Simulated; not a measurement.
## Electronic structure of C₄H₆F₄ (SMILES CC(C)(F)C(F)(F)F) in real space

The calculation's input:

```
crystal:
  periodic: [false, false, false]
  atoms:
    - symbol: C
      position_ang: [-0.529218, -1.202791, 1.035587]
    - symbol: C
      position_ang: [-1.384813, -0.961591, -0.189950]
    - symbol: C
      position_ang: [-1.867602, -2.234110, -0.853168]
    - symbol: C
      position_ang: [-2.570383, -0.051348, 0.153229]
    - symbol: F
      position_ang: [-0.638321, -0.248080, -1.108598]
    - symbol: F
      position_ang: [-2.164641, 1.100312, 0.682633]
    - symbol: F
      position_ang: [-3.297147, 0.230688, -0.925339]
    - symbol: F
      position_ang: [-3.371478, -0.651146, 1.041949]
    - symbol: H
      position_ang: [-1.099700, -1.725253, 1.815496]
    - symbol: H
      position_ang: [0.336367, -1.818295, 0.755050]
    - symbol: H
      position_ang: [-0.168116, -0.246615, 1.437416]
    - symbol: H
      position_ang: [-2.442288, -1.993899, -1.757715]
    - symbol: H
      position_ang: [-0.998716, -2.843174, -1.137522]
    - symbol: H
      position_ang: [-2.502192, -2.815728, -0.170808]
basis:
  gaussian:
    orbitals: def2-SVPD
total_charge: 0
hamiltonian:
  xc: pbe0
output: {forces: true, orbitals: {seedname: orbitals}}
```

Launched as:

```sh
dft run input.yaml --threads 2 --pin off --max-ram 5220MiB --events-out events.jsonl --progress --plain --runs-dir runs
```

Geometry: PBE0-D3(BJ)/def2-SVP.

Computed with an electronic-structure code, isolated molecule in a Gaussian basis; Kohn-Sham density functional theory, functional PBE0.

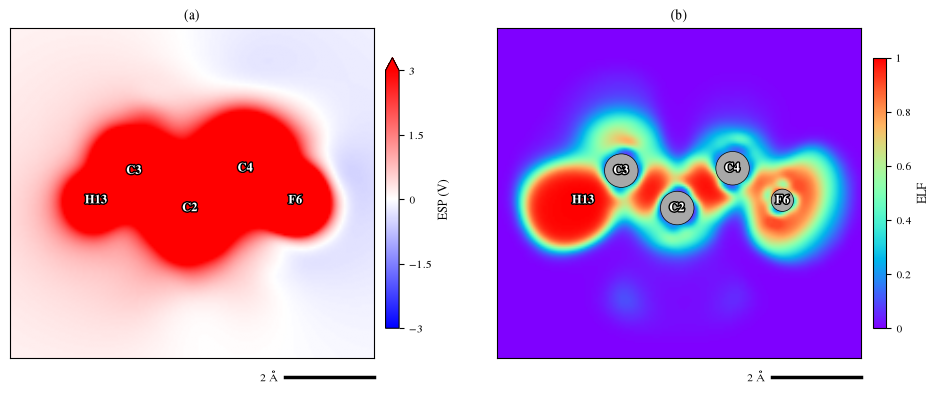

Figure 1. (a) molecular electrostatic potential; (b) ELF on the plane of atoms C2, C4 and F6. Grey discs cover the atomic cores in the ELF map.

Q: What do the fields say about this system?

A:
- Atoms in the plane: C, F and H.
- C–F (1.33 Å): the ELF peaks at about 0.85 between the atoms (a polar covalent bond).
- C–C (1.51 Å): the ELF peaks at about 0.95 between the atoms; a covalent bond.
- C–H (1.10 Å): the ELF climbs to about 1 towards the hydrogen, as it does in any bond to H: an ordinary covalent bond to hydrogen.
- The ELF also peaks beside F6, away from the bonds: lone-pair regions.
- In this plane, outside the dense part of the molecule, the potential is most negative (−0.5 V) near F6.

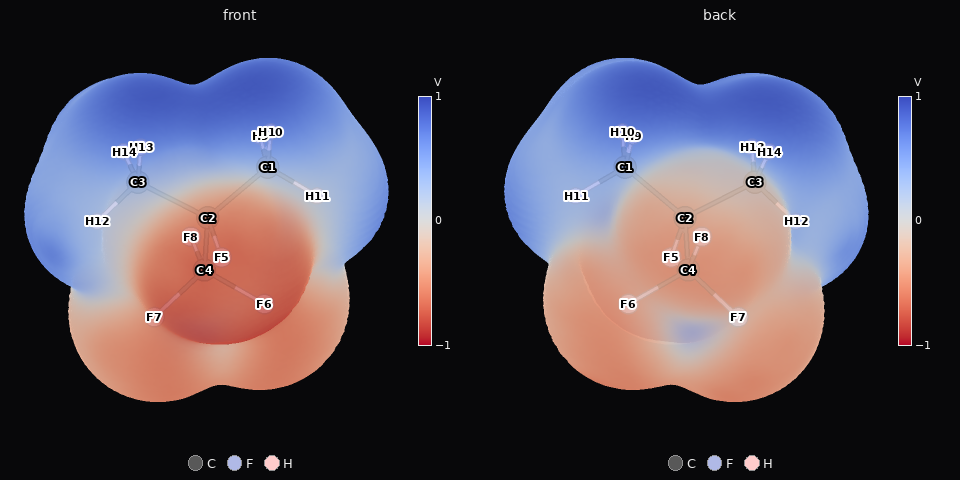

Figure 2. The molecular electrostatic potential painted on the density surface at 0.001 e/bohr³, seen from the front and from behind; red is negative and blue positive.

Q: Where is the surface potential most negative and most positive?

A: The most negative region (about −0.8 V, or −18 kcal/mol for a unit charge) lies over F5, the most positive (about +0.9 V, or +21 kcal/mol for a unit charge) over H9, H10, H13 and H14.

Q: How polar is the molecule by this calculation?

A: Its dipole moment is 2.61 D.

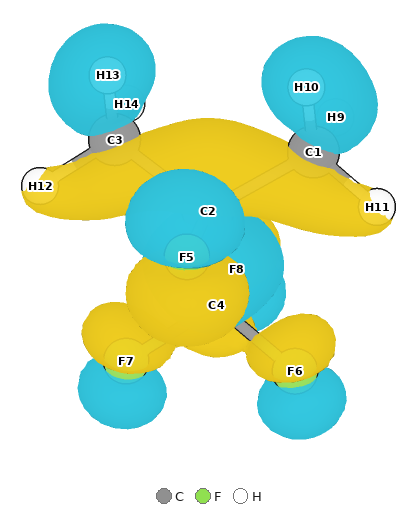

Figure 3. The HOMO at ±0.1 Å⁻³ᐟ² (yellow and cyan are the two phases), seen at a tilt.

Q: What is the character of this orbital?

A: Its weight (Hirshfeld) is mainly on F5 (about 20 %), C2 (about 20 %), C4 (about 15 %), C1 (about 10 %), C3 (about 10 %) and F8 (about 5 %). Its energy is −9.98 eV.

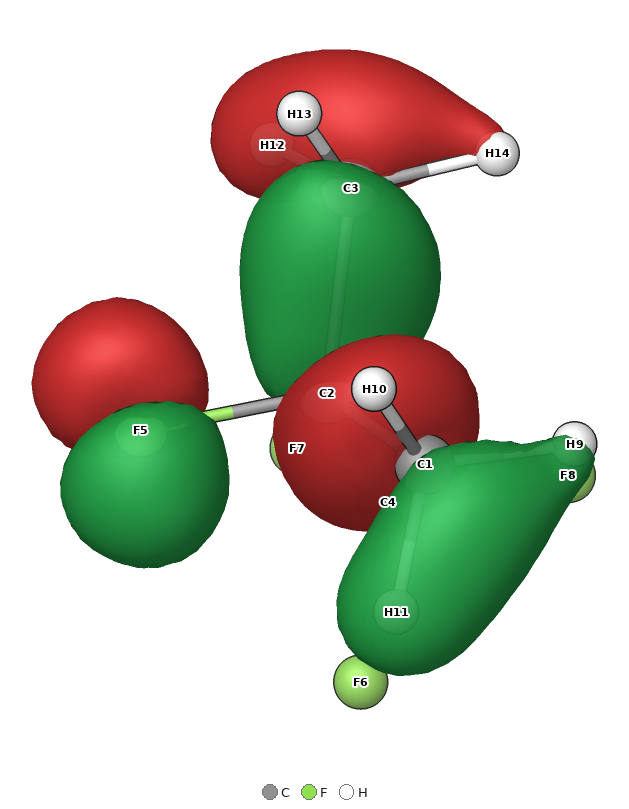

Figure 4. The HOMO−1 at ±0.15 Å⁻³ᐟ² (green and red are the two phases), seen at an oblique angle.

Q: What is the character of this orbital?

A: It lies mainly on F5 (about 30 %), C2 (about 20 %), C3 (about 15 %) and C1 (about 15 %). Its energy is −10.14 eV.

Timing: the run behind this (14 atoms in its input) took 21 s of wall time on 2 threads of Intel Xeon at 2.5 GHz (Skylake/Cascade Lake). The host was shared, and the program was a development build.
